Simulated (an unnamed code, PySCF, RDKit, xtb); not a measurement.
**Isomers of ScSiN2H7O, a sample narrowed down**

Which of a sample of isomers of ScSiN2H7O is the most stable in the gas at 298.15 K, and what are its properties? The sample is small against all isomers, and the most stable one of this formula need not be in it. One structure proposed beforehand is put among the starts (marked given), to see whether the search confirms or beats it.

The funnel: GFN2-xTB relaxations, single points with a density functional, relaxations at PBE0-D4/def2-SVP, harmonic vibrations (at GFN2-xTB), and a last energy at a higher level. All values are calculated.

1 further run of the same task is left out (it didn't finish).

## (1) Candidates

Isomers were drawn by moving bonds and hydrogen atoms under normal valences; this is a sample, not all of them. O–O, O–halogen and N–halogen bonds and N–N–N chains are not drawn. That gives 1 candidate.

```
label                     SMILES     spin
 c090  [NH2][Sc]([NH2])[O][SiH3]  singlet
```

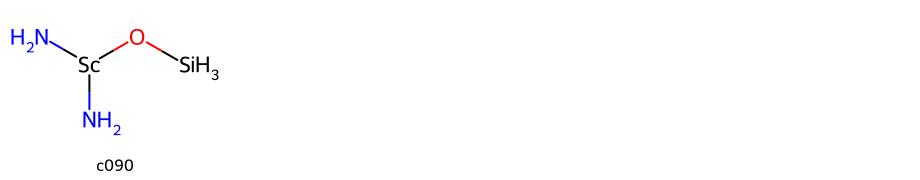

Structural formulas of the candidates.

Candidates are built by distance geometry, with a force field where one applies, in up to four conformers (letters a to d). 6 more come from a given structure, shaken or with two atoms exchanged.

## (2) Cheap relaxation of all starts

All 10 starts are relaxed the same way. One of them, c448 (given structure shaken), in full:

start.xyz

```xyz
12
c448
N     -0.594744     2.092092     1.550662
N     -0.151447    -1.294096     2.003464
O      0.487545     0.664577    -0.659649
Sc    -0.071348     0.221540     1.273023
Si     1.241846    -0.314857    -2.556262
H     -1.172080     2.194678     2.499366
H     -1.482275     2.601068     0.802358
H      0.140215    -1.454829     3.324618
H      0.442984    -2.240128     1.991651
H      1.572346     0.979671    -2.521311
H      0.649198    -1.433601    -2.834456
H     -0.689474     0.103539    -2.942052
```

Run with:

```bash
$ xtb start.xyz --gfn 2 --opt --uhf 2
```

The log of the run, shortened:

```text
* xtb version 6.7.1
[...]
          :  # basis functions                  39          :
[...]
          :  # electrons                        30          :
[...]
          :  Hamiltonian                  GFN2-xTB          :
[...]
          :  net charge                          0          :
          :  unpaired electrons                  2          :
[...]
   *** convergence criteria satisfied after 105 iterations ***
[...]
   *** GEOMETRY OPTIMIZATION CONVERGED AFTER 33 ITERATIONS ***
[...]
   *** convergence criteria satisfied after 4 iterations ***
[...]
         ::                     SUMMARY                     ::
         :::::::::::::::::::::::::::::::::::::::::::::::::::::
         :: total energy             -16.195241401967 Eh    ::
         :: gradient norm              0.000328630765 Eh/a0 ::
         :: HOMO-LUMO gap              0.034405524451 eV    ::
         ::.................................................::
         :: SCC energy               -16.324624592869 Eh    ::
         :: -> isotropic ES            0.082516680524 Eh    ::
         :: -> anisotropic ES          0.005168138703 Eh    ::
         :: -> anisotropic XC         -0.001074115036 Eh    ::
         :: -> dispersion             -0.006189245992 Eh    ::
         :: repulsion energy           0.129383190902 Eh    ::
         :: add. restraining           0.000000000000 Eh    ::
         :: total charge              -0.000000000001 e     ::
         :::::::::::::::::::::::::::::::::::::::::::::::::::::
[...]
        16        0.6024           -0.2325959              -6.3293 (HOMO)
        17        0.2859           -0.2313316              -6.2949 (LUMO)
[...]
     #   Z          covCN         q      C6AA      α(0)
     1   7          2.469    -0.386    30.056     8.141
     2   7          2.469    -0.384    29.994     8.133
     3   8          1.473    -0.499    23.043     6.471
     4  21          2.300     0.389   196.965    31.535
     5  14          3.596     0.481    98.634    19.079
     6   1          0.860     0.163     1.318     1.798
     7   1          0.867     0.185     1.187     1.706
     8   1          0.860     0.164     1.312     1.794
     9   1          0.864     0.180     1.211     1.724
    10   1          0.913    -0.092     5.302     3.602
    11   1          0.914    -0.103     5.688     3.730
    12   1          0.913    -0.097     5.464     3.656
[...]
     #   Z sym  total        # sym  WBO       # sym  WBO       # sym  WBO
 ---------------------------------------------------------------------------
     1   7      2.954 --     6      0.947     7      0.920     4      0.800
                             2      0.243
     2   7      2.964 --     8      0.945     9      0.924     4      0.813
                             1      0.243
     3   8      2.210 --     5      1.438     4      0.619
     4  21      2.427 --     2      0.813     1      0.800     3      0.619
     5  14      3.995 --     3      1.438    11      0.840    12      0.826
                            10      0.813
     6   1      0.973 --     1      0.947
     7   1      0.965 --     1      0.920
     8   1      0.972 --     2      0.945
     9   1      0.967 --     2      0.924
    10   1      0.902 --     5      0.813
[...]
molecular dipole:
                 x           y           z       tot (Debye)
 q only:       -0.206       0.120       0.842
   full:       -0.235       0.111       1.025       2.688
molecular quadrupole (traceless):
[...]
          | TOTAL ENERGY              -16.195241401967 Eh   |
          | GRADIENT NORM               0.000328630765 Eh/α |
          | HOMO-LUMO GAP               0.034405524451 eV   |
           -------------------------------------------------
[...]
```

## (3) The minima found

9 of the 10 relaxations converged; the search merged 4 into others by its test of bonds and energy. 5 distinct structures remain:

```
label    start                     SMILES after     spin  energy (kcal/mol)
c090b    drawn        [NH2][Sc]([NH2])[O][SiH3]  singlet                0.0
 c518  altered        [NH2][N][ScH2][O][SiH3] ‡  triplet                4.1
 c025  altered      [NH2][Sc]([OH])[NH][SiH3] ‡  singlet               21.4
 c448  altered        [NH2][Sc]([NH2])[O][SiH3]  triplet               64.7
 c283  altered  [NH2][Sc]1([N][SiH3])[H][OH]1 ‡  triplet              107.8
```

‡ marks the bonded skeleton alone, with all bonds drawn single: no Lewis structure was assigned that passes a check against the bond lengths.

GFN2-xTB has no spin polarisation, so it can't rank spin states and is rough for open shells.

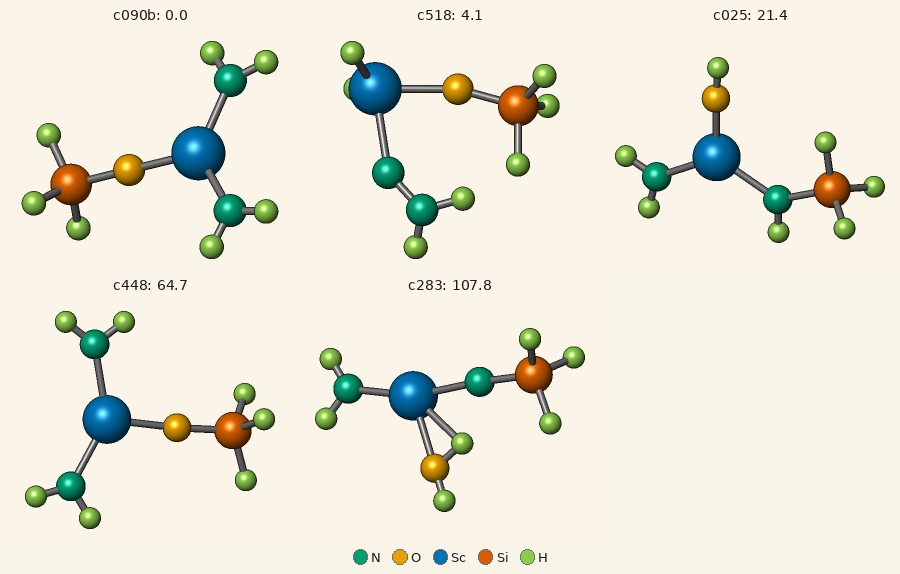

The 5 lowest minima that did not fall apart, with their GFN2-xTB energies in kcal/mol.

## (4) Screening with a density functional

A choice of the minima (the low ones first, few conformers of a pattern, up to a cap) and the lowest that fell apart get a single point at r2SCAN-D4/def2-SVP on the tight-binding geometry, and one at HF/STO-3G for comparison. Some singlets are also tried as triplets at the same geometry (label ending in t). The first, c090b:

input.yaml

```yaml
crystal:
  periodic: [false, false, false]
  atoms:
    - {symbol: "N", position_ang: [0.307894, -0.746435, -1.506334]}
    - {symbol: N, position_ang: [-1.649036, -0.873234, 1.542612]}
    - {symbol: O, position_ang: [-0.478965, 1.952166, 0.254682]}
    - {symbol: Sc, position_ang: [-0.610453, 0.060155, 0.092919]}
    - {symbol: Si, position_ang: [-0.380084, 3.542388, 0.391537]}
    - {symbol: H, position_ang: [0.818559, -0.214154, -2.215472]}
    - {symbol: H, position_ang: [0.391755, -1.717129, -1.809419]}
    - {symbol: H, position_ang: [-1.864162, -1.861564, 1.676432]}
    - {symbol: H, position_ang: [-2.091456, -0.407168, 2.338755]}
    - {symbol: H, position_ang: [0.609824, 4.045251, -0.578521]}
    - {symbol: H, position_ang: [-1.702479, 4.132615, 0.113311]}
    - {symbol: H, position_ang: [0.040599, 3.881818, 1.763307]}
basis:
  gaussian: {orbitals: def2-SVP}
hamiltonian: {xc: {name: r2SCAN}, dispersion: d4}
scf: {lower_state_search: off}
output: {orbitals: {seedname: orbitals}}
```

Run with:

```bash
$ dft run input.yaml --threads 2 --pin off --max-ram 6090MiB --events-out events.jsonl --progress --plain --runs-dir runs
```

The log of the run, shortened:

```text
Warning: RAYON_NUM_THREADS=2 ignored (pool sized by the plan → 2); use --threads N
Functional definition: r2SCAN
  name "r2SCAN"
[...]
1471 factors; their error is unknown
[...]
mean field -33709.96005077 eV, -1238.8181824344 hartree, gradient 1.7e-6 eV, S^2 0.000000; 0 other end points of the search recorded, 0 dependent functions left out
reference -33709.96007562 eV, -1238.8181833473 hartree; 32, 32 occupied and 94, 94 virtual orbitals, 1471 factors
Total energy: -33710.01985791 eV, -1238.8203803060 hartree
Checks for a lower state left out: stability, starts, cluster_reference, orbital_swaps, neighbouring_geometries, increment
```

Run time: 3.6 s. Hardware: 2 threads of Arm Neoverse V2, shared host; peak memory 0.17 GiB.

Relative energies in kcal/mol, each column from its lowest structure that stays in one piece:

```
label                       SMILES     spin  GFN2-xTB  HF/STO-3G  r2SCAN-D4/def2-SVP
c090b    [NH2][Sc]([NH2])[O][SiH3]  singlet       0.0        0.0                 0.0
 c025  [NH2][Sc]([OH])[NH][SiH3] ‡  singlet      21.4        7.4                10.4
 c448    [NH2][Sc]([NH2])[O][SiH3]  triplet      64.7      101.1                74.7
c025t  [NH2][Sc]([OH])[NH][SiH3] ‡  triplet         –          –                91.6
 c518    [NH2][N][ScH2][O][SiH3] ‡  triplet       4.1      125.0               137.8
```

‡ marks the bonded skeleton alone, with all bonds drawn single: no Lewis structure was assigned that passes a check against the bond lengths.

## (5) Third filter: density-functional geometries

3 candidates are relaxed at PBE0-D4/def2-SVP (chosen among the lowest in one piece, with other spins of them). The first, c090b:

input.yaml: that of step 4 with these lines changed.

```diff
@@ -1 +1,3 @@
+basis:
+  gaussian: {orbitals: def2-SVP}
 crystal:
@@ -4,3 +6,3 @@
     - {symbol: "N", position_ang: [0.307894, -0.746435, -1.506334]}
-    - {symbol: N, position_ang: [-1.649036, -0.873234, 1.542612]}
+    - {symbol: "N", position_ang: [-1.649036, -0.873234, 1.542612]}
     - {symbol: O, position_ang: [-0.478965, 1.952166, 0.254682]}
@@ -15,6 +17,4 @@
     - {symbol: H, position_ang: [0.040599, 3.881818, 1.763307]}
-basis:
-  gaussian: {orbitals: def2-SVP}
-hamiltonian: {xc: {name: r2SCAN}, dispersion: d4}
-scf: {lower_state_search: off}
-output: {orbitals: {seedname: orbitals}}
+hamiltonian: {xc: {name: PBE0}, dispersion: d4}
+scf: {lower_state_search: "off"}
+relax: {f_tol: 0.006}
```

Run with:

```bash
$ dft run input.yaml --threads 2 --pin off --max-ram 6090MiB --events-out events.jsonl --progress --plain --runs-dir runs
```

The log of the run, shortened:

```text
Warning: RAYON_NUM_THREADS=2 ignored (pool sized by the plan → 2); use --threads N
[...]
Functional definition: PBE0
  name "PBE0"
[...]
1404 factors; integrals over basis functions are off by at most 4.9e-4 eV
[...]
mean field -33699.83200024 eV, -1238.4459834422 hartree, gradient 4.4e-6 eV, S^2 0.000000; 0 other end points of the search recorded, 0 dependent functions left out
[...]
reference -33699.83205880 eV, -1238.4459855944 hartree; 32, 32 occupied and 94, 94 virtual orbitals, 1404 factors
relax step   1: F+E_penalty+E_count = -33700.02552785 eV  Δ(F+E_penalty+E_count) = +0.000e0 eV  max|allowed force component| = 2.272e0 eV/Å  Δτ_max = 0.0000 Å  (15 SCF iters, accepted)
[...]
relax step   6: F+E_penalty+E_count = -33700.17756680 eV  Δ(F+E_penalty+E_count) = -5.661e-4 eV  max|allowed force component| = 8.679e-2 eV/Å  Δτ_max = 0.0477 Å  (20 SCF iters, accepted)
[...]
Atom 3 at    -0.600163     0.121027     0.103975 Å, force    -0.001744    -0.004599    -0.002848 eV/Å
Atom 4 at    -0.372005     3.646996     0.399973 Å, force    -0.000093     0.002920    -0.000088 eV/Å
Atom 5 at     0.771397    -0.404472    -2.171094 Å, force    -0.000374    -0.002436     0.000753 eV/Å
Atom 6 at     0.217650    -1.825503    -1.578605 Å, force    -0.000141     0.000628     0.000174 eV/Å
Atom 7 at    -1.711182    -1.954671     1.423807 Å, force     0.000810     0.000243     0.000514 eV/Å
Atom 8 at    -2.073858    -0.596273     2.260495 Å, force     0.001209    -0.002833    -0.000286 eV/Å
Atom 9 at     0.622757     4.213072    -0.567614 Å, force     0.000490    -0.000194    -0.000417 eV/Å
Atom 10 at    -1.694937     4.294065     0.122190 Å, force     0.000263     0.000107     0.000158 eV/Å
Atom 11 at     0.054373     4.053190     1.778051 Å, force     0.000133     0.000044     0.000482 eV/Å
Dipole moment:    -0.027220    -0.440550    -0.036523 e Å
Checks for a lower state left out: stability, starts, cluster_reference, orbital_swaps, neighbouring_geometries, increment
```

It took 26 s on 2 threads of Arm Neoverse V2, shared host; peak memory 0.28 GiB.

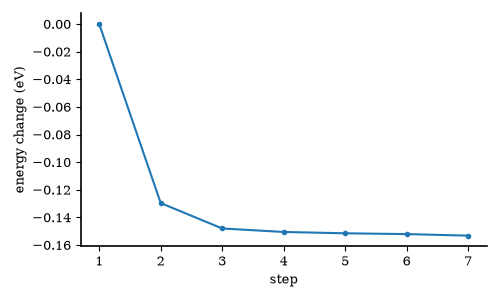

Energy along the run, all evaluated steps.

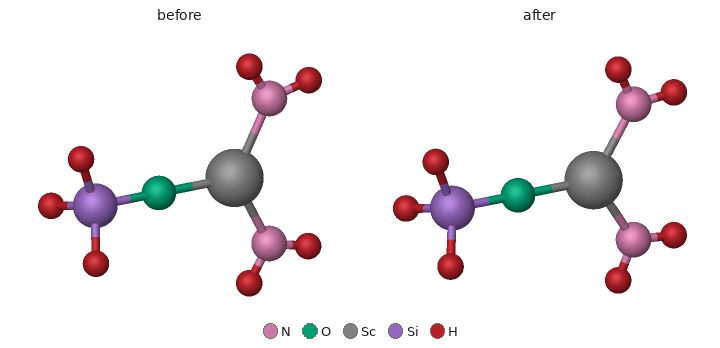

Before and after, at one scale.

After the run. Bond lengths: N1–Sc4 1.970 Å, N2–Sc4 1.970 Å, O3–Sc4 1.902 Å, O3–Si5 1.644 Å, N1–H6 1.018 Å, N1–H7 1.019 Å, N2–H8 1.019 Å, N2–H9 1.018 Å, Si5–H10 1.499 Å, Si5–H11 1.499 Å, Si5–H12 1.499 Å. Some angles: N1–Sc4–N2 118.3°, N1–Sc4–O3 120.8°, N2–Sc4–O3 120.9°, Sc4–O3–Si5 179.6°, Sc4–N1–H6 127.0°, Sc4–N1–H7 126.2°, Sc4–N2–H8 126.1°, Sc4–N2–H9 127.1°, O3–Si5–H10 111.4°, O3–Si5–H11 111.1°.

## (6) The relaxed candidates

```
label     spin  r2SCAN-D4/def2-SVP (kcal/mol)  PBE0-D4/def2-SVP, relaxed (kcal/mol)     time
c090b  singlet                            0.0                                   0.0     26 s
 c025  singlet                           10.4                                  11.1     60 s
 c448  triplet                           74.7                                  68.8  5.2 min
```

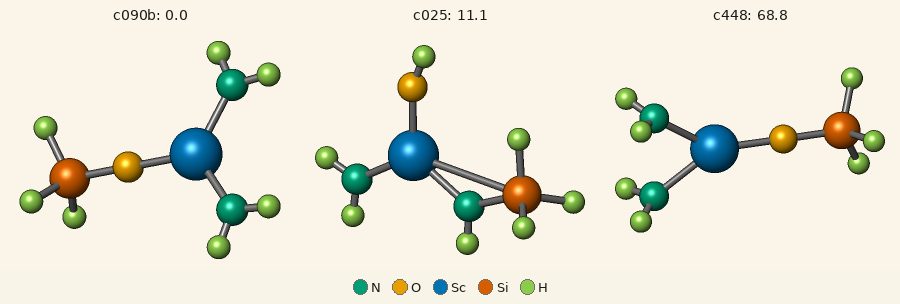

The relaxed structures, with energies at PBE0-D4/def2-SVP in kcal/mol.

## (7) Are they minima? Harmonic frequencies

The lowest few go on as finalists. In this search the thermal terms come from GFN2-xTB at its own nearest minimum. The first, c090b:

start.xyz

```xyz
12
c090b
N      0.238556    -0.820939    -1.409703
N     -1.587595    -0.943379     1.435824
O     -0.472997     2.011596     0.266510
Sc    -0.600163     0.121027     0.103975
Si    -0.372005     3.646996     0.399973
H      0.771397    -0.404472    -2.171094
H      0.217650    -1.825503    -1.578605
H     -1.711182    -1.954671     1.423807
H     -2.073858    -0.596273     2.260495
H      0.622757     4.213072    -0.567614
H     -1.694937     4.294065     0.122190
H      0.054373     4.053190     1.778051
```

Run with:

```bash
$ xtb start.xyz --gfn 2 --ohess tight
```

The log of the run, shortened:

```text
* xtb version 6.7.1
[...]
          :  # basis functions                  39          :
[...]
          :  # electrons                        30          :
[...]
          :  Hamiltonian                  GFN2-xTB          :
[...]
          :  net charge                          0          :
          :  unpaired electrons                  0          :
[...]
   *** convergence criteria satisfied after 20 iterations ***
[...]
   *** GEOMETRY OPTIMIZATION CONVERGED AFTER 17 ITERATIONS ***
[...]
   *** convergence criteria satisfied after 3 iterations ***
[...]
         ::                     SUMMARY                     ::
         :::::::::::::::::::::::::::::::::::::::::::::::::::::
         :: total energy             -16.298326105765 Eh    ::
         :: gradient norm              0.000070855263 Eh/a0 ::
         :: HOMO-LUMO gap              1.528835692961 eV    ::
         ::.................................................::
         :: SCC energy               -16.430555745945 Eh    ::
         :: -> isotropic ES            0.131318361880 Eh    ::
         :: -> anisotropic ES          0.008301257427 Eh    ::
         :: -> anisotropic XC         -0.004623962544 Eh    ::
         :: -> dispersion             -0.006550141077 Eh    ::
         :: repulsion energy           0.132229640180 Eh    ::
         :: add. restraining           0.000000000000 Eh    ::
         :: total charge              -0.000000000000 e     ::
         :::::::::::::::::::::::::::::::::::::::::::::::::::::
[...]
        15        2.0000           -0.3466302              -9.4323 (HOMO)
        16                         -0.2904468              -7.9035 (LUMO)
[...]
molecular dipole:
                 x           y           z       tot (Debye)
 q only:       -0.062      -0.990      -0.086
   full:       -0.079      -1.197      -0.102       3.060
molecular quadrupole (traceless):
[...]
          | TOTAL ENERGY              -16.298326105766 Eh   |
          | TOTAL ENTHALPY            -16.214987339087 Eh   |
          | TOTAL FREE ENERGY         -16.263967134992 Eh   |
          | GRADIENT NORM               0.000070909202 Eh/α |
[...]
```

## (8) Zero-point energy and free-energy terms

As xtb prints them, at 298.15 K, with its own treatment of low modes:

```
label                       SMILES     spin  lowest mode (cm⁻¹)  zero-point (kcal/mol)  G − E (kcal/mol)
c090b    [NH2][Sc]([NH2])[O][SiH3]  singlet                  7i                   44.7              21.6
 c025  [NH2][Sc]([OH])[NH][SiH3] ‡  singlet                  41                   43.9              21.0
 c448    [NH2][Sc]([NH2])[O][SiH3]  triplet                 20i                   44.4              22.4
```

‡ marks the bonded skeleton alone, with all bonds drawn single: no Lewis structure was assigned that passes a check against the bond lengths.

c090b, c448 keep an imaginary mode, a small one that points to a nearly free motion; the harmonic terms are rough for it.

## (9) The final energy

Each finalist gets a single point at CCSD(T)/def2-SVP.

c090b, CCSD(T)/def2-SVP:

input.yaml

```yaml
crystal:
  periodic: [false, false, false]
  atoms:
    - {symbol: N, position_ang: [0.238556, -0.820939, -1.409703]}
    - {symbol: "N", position_ang: [-1.587595, -0.943379, 1.435824]}
    - {symbol: O, position_ang: [-0.472997, 2.011596, 0.266510]}
    - {symbol: Sc, position_ang: [-0.600163, 0.121027, 0.103975]}
    - {symbol: Si, position_ang: [-0.372005, 3.646996, 0.399973]}
    - {symbol: H, position_ang: [0.771397, -0.404472, -2.171094]}
    - {symbol: H, position_ang: [0.217650, -1.825503, -1.578605]}
    - {symbol: H, position_ang: [-1.711182, -1.954671, 1.423807]}
    - {symbol: H, position_ang: [-2.073858, -0.596273, 2.260495]}
    - {symbol: H, position_ang: [0.622757, 4.213072, -0.567614]}
    - {symbol: H, position_ang: [-1.694937, 4.294065, 0.122190]}
    - {symbol: H, position_ang: [0.054373, 4.053190, 1.778051]}
basis:
  gaussian:
    orbitals: def2-SVP
correlation:
  method: ccsd_t
  frozen_orbitals: {H: 0, Si: 5, "N": 1, O: 1, Sc: 5}
```

Run with:

```bash
$ dft run input.yaml --threads 2 --pin off --max-ram 6090MiB --events-out events.jsonl --progress --plain --runs-dir runs
```

The log of the run, shortened:

```text
Warning: RAYON_NUM_THREADS=2 ignored (pool sized by the plan → 2); use --threads N
Functional definition: HF
  name "HF"
[...]
1287 factors; integrals over basis functions are off by at most 1.2e-3 eV
[...]
mean field -33643.80040329 eV, -1236.3868602338 hartree, gradient 1.6e-6 eV, S^2 0.000000; 0 other end points of the search recorded, 0 dependent functions left out
13 core orbitals not correlated: weight in the atoms' cores, before any rotation towards them, 1.000 or more for the frozen orbitals, at most 0.000 for the correlated occupied ones
reference -33643.80040329 eV, -1236.3868602338 hartree; 19, 19 occupied and 94, 94 virtual orbitals, 1287 factors
second order -23.15668520 eV of doubles, -0.00000000 eV of singles
cycle   1  -23.83722089 eV  change   -6.8e-1 eV  update   1.3e-1
[...]
cycle   9  -24.62185769 eV  change   -3.5e-5 eV  update   4.0e-5
perturbative correction -0.65061964 eV, -0.0239098306 hartree
Total energy: -33669.07288061 eV, -1237.3156066451 hartree
```

It took 27 s on 2 threads of Arm Neoverse V2, shared host; peak memory 0.79 GiB.

## (10) c090b at MP2/def2-TZVPP

input.yaml: that of step 9 with these lines changed.

```diff
@@ -3,4 +3,4 @@
   atoms:
-    - {symbol: N, position_ang: [0.238556, -0.820939, -1.409703]}
-    - {symbol: "N", position_ang: [-1.587595, -0.943379, 1.435824]}
+    - {symbol: "N", position_ang: [0.238556, -0.820939, -1.409703]}
+    - {symbol: N, position_ang: [-1.587595, -0.943379, 1.435824]}
     - {symbol: O, position_ang: [-0.472997, 2.011596, 0.266510]}
@@ -16,6 +16,3 @@
 basis:
-  gaussian:
-    orbitals: def2-SVP
-correlation:
-  method: ccsd_t
-  frozen_orbitals: {H: 0, Si: 5, "N": 1, O: 1, Sc: 5}
+  gaussian: {orbitals: def2-TZVPP}
+correlation: {method: mp2, frozen_orbitals: {H: 0, Si: 5, "N": 1, O: 1, Sc: 5}}
```

Run with:

```bash
$ dft run input.yaml --threads 2 --pin off --max-ram 6090MiB --events-out events.jsonl --progress --plain --runs-dir runs
```

The log of the run:

```text
Warning: RAYON_NUM_THREADS=2 ignored (pool sized by the plan → 2); use --threads N
Functional definition: HF
  name "HF"
  exchange = exact_x
  correlation = 0
1786 factors; integrals over basis functions are off by at most 1.2e-3 eV
mean field evaluation 1: about -33645.8280 eV, gradient 7.1e1 eV
mean field evaluation 2: about -33645.9956 eV, gradient 7.1e1 eV
mean field evaluation 4: about -33655.6802 eV, gradient 4.6e0 eV
mean field evaluation 8: about -33655.7918 eV, gradient 7.1e-1 eV
mean field -33655.79335379 eV, -1236.8275930357 hartree, gradient 2.8e-6 eV, S^2 0.000000; 0 other end points of the search recorded, 0 dependent functions left out
13 core orbitals not correlated: weight in the atoms' cores, before any rotation towards them, 1.000 or more for the frozen orbitals, at most 0.000 for the correlated occupied ones
reference -33655.79335379 eV, -1236.8275930357 hartree; 19, 19 occupied and 265, 265 virtual orbitals, 1786 factors
second order -29.95682119 eV of doubles, -0.00000000 eV of singles
Total energy: -33685.75017498 eV, -1237.9284859090 hartree
```

Wall time 10 s (2 threads of Arm Neoverse V2, shared host); peak memory 0.83 GiB.

(Continued in part 2 of 2.)
